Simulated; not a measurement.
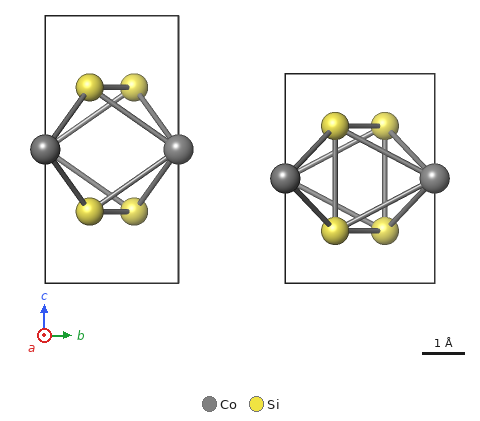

Two geometries of crystalline CoSi$_{4}$ (a generated structure, set up in P6/mmm) (coarse preliminary run), drawn at one scale. One is the start of a relaxation, the other its converged end. The picture is a ball-and-stick view of the cell of the calculation, seen along the a axis.

Computed with an electronic-structure code, DFT PBE, scalar-relativistic, plane waves, PAW. Set-up: plane-wave cutoff 420 eV; k-point mesh 6 × 6 × 4; occupations gaussian; smearing width 0.1 eV; collinear spin; cell and atoms relaxed; force threshold 0.04 eV/Å; at most 70 steps.

Which of the two is the end point?

Answer. The right one is the relaxed one. Over 11 accepted moves (16 points after the start) the energy falls by 1.734 eV per cell of the calculation. Largest force component: 0.042 eV/Å at the start, 0.017 eV/Å at the end. The pressure goes from 21.48 to −0.02 GPa. The line search rejected the trial steps at points 10, 12, 14 of the run. At 2 points the geometry stayed and the basis and grid were re-selected for the new cell (energy shift of 22.2 meV per cell of the calculation at most each time). The largest moves relative to the cell, 0.092 Å, are those of Si atoms. Co stays in place. The drawn cell changes as follows: a = b 3.684 → 4.131 Å (+12.1 %), c 6.410 → 5.021 Å (−21.7 %); the volume changes by −1.5 %. Some distances before and after: Si–Si 3.436 → 2.507 Å, Si–Si 2.975 → 2.514 Å, Si–Si 2.127 → 2.385 Å, Co–Si 2.596 → 2.696 Å. Among the angles between lasting bonds that change: Co–Si–Co 90.4° → 100.0°, Co–Si–Si 145.0° → 152.2°, Co–Si–Si 65.8° → 63.7°. The space group stays P6/mmm (No. 191). The program noted that the starting moments weren't kept. The run may lie on a higher electronic state than the lowest, so the end point isn't shown to be the ground-state structure.

Run time: the PBE cell relaxation behind this (5 atoms in its input) took 3.8 min (wall time) on one thread of Arm Neoverse N1, with a peak memory of 0.39 GiB. Command: `dft run input.yaml --threads 1 --pin off --max-ram 2560MiB --backend cpu --events-out ev --progress --plain --runs-dir out`. The host was shared, and the program was a development build.
